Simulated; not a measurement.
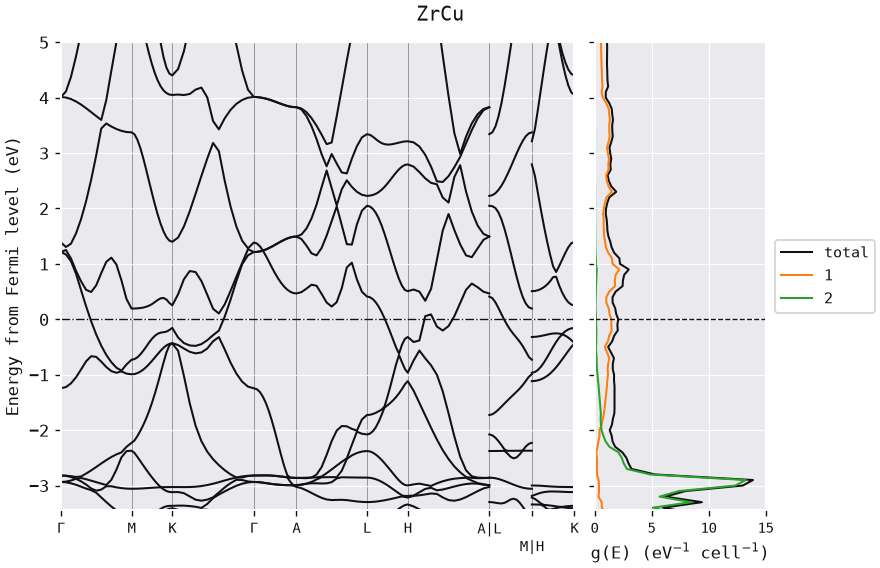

Band structure and density of states. Energies are counted from the Fermi level. The partial curves are projected on Löwdin-orthogonalised atomic shells.

Structure: ZrCu, space group P-6m2, 2 atoms in the cell; a = 3.08 Å, b = 3.08 Å, c = 4.42 Å, α = 90.00°, β = 90.00°, γ = 120.00°.

Method: DFT PBE, scalar-relativistic, plane waves, PAW, no spin polarisation, 24×24×12 k mesh, 420 eV cutoff, Gaussian smearing of 0.1 eV.

Question: The numbered curves are projections. Which is which? The candidates: Cu 3d, Zr 4d.

Answer: 1 is Zr 4d; 2 is Cu 3d.

Question: Metal, semiconductor or insulator?

Answer: A metal: 1 band crosses the Fermi level along this path.

The structure is an invented one, so it need not be a known or stable phase.

Time and hardware: the PBE single point behind this (2 atoms in its input) took 83 s on one thread of Arm Neoverse V1, with a peak memory of 0.63 GiB. The host was shared with other jobs. The program was a development build.
